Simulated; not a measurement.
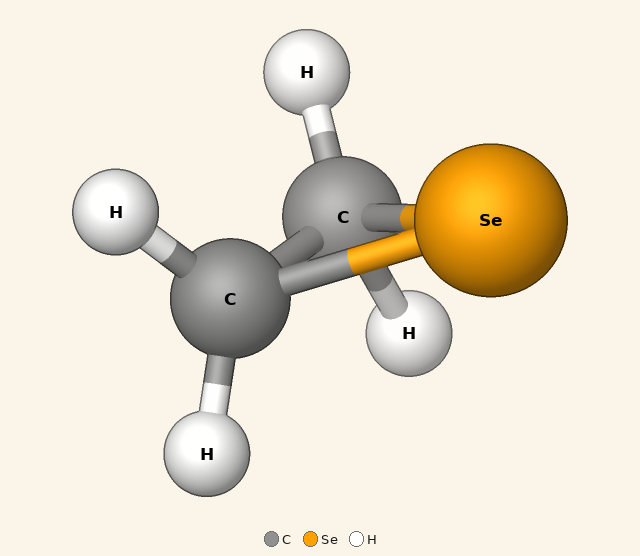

Geometry: moved along internal coordinates away from the minimum. Level of theory: RKS B3LYP-D4/def2-TZVPP.

What does the calculation give?

The species is C2H4Se (`C1C[Se]1`).
- dispersion correction: −18.9 kJ/mol

The run behind this (7 atoms in its input) took 2.7 s on 2 threads (processor not recorded). The program was a development build.
